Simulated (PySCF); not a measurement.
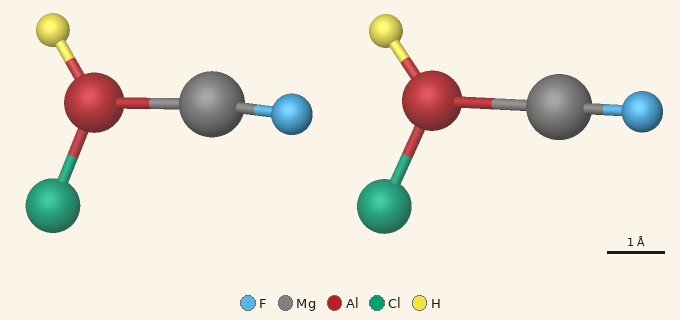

Two geometries of MgAlHClF, drawn at one scale. One is the start of a relaxation, the other its converged end. Style: ball-and-stick. Shown at a tilt.

These are results of RKS PBE0-D4/def2-TZVP, density fitting (PySCF), not measurements. 

Which of the two is the end point?

Answer. The right one is the relaxed one. The F atom moves most after the best rigid fit: 0.22 Å. Largest moves by element: F 0.22 Å, Cl 0.18 Å, Mg 0.16 Å, H 0.15 Å, Al 0.06 Å. Among the contacts that change: Al–Mg 2.495 → 2.697 Å, Al–Cl 2.016 → 2.120 Å, F–Mg 1.700 → 1.757 Å, Al–H 1.570 → 1.590 Å. Bond angles that change, for instance: Cl–Al–H 120.3° → 113.4°, Mg–Al–H 125.5° → 131.3°, F–Mg–Al 174.6° → 179.6°. The energy falls by 27.9 kJ/mol in 8 geometry steps.

Timing: the PBE0-D4/def2-TZVP relaxation behind this (5 atoms in its input) needed 70 s of wall time on 2 threads of Intel Xeon at 2.6 GHz. The host was shared, so the time is rough.
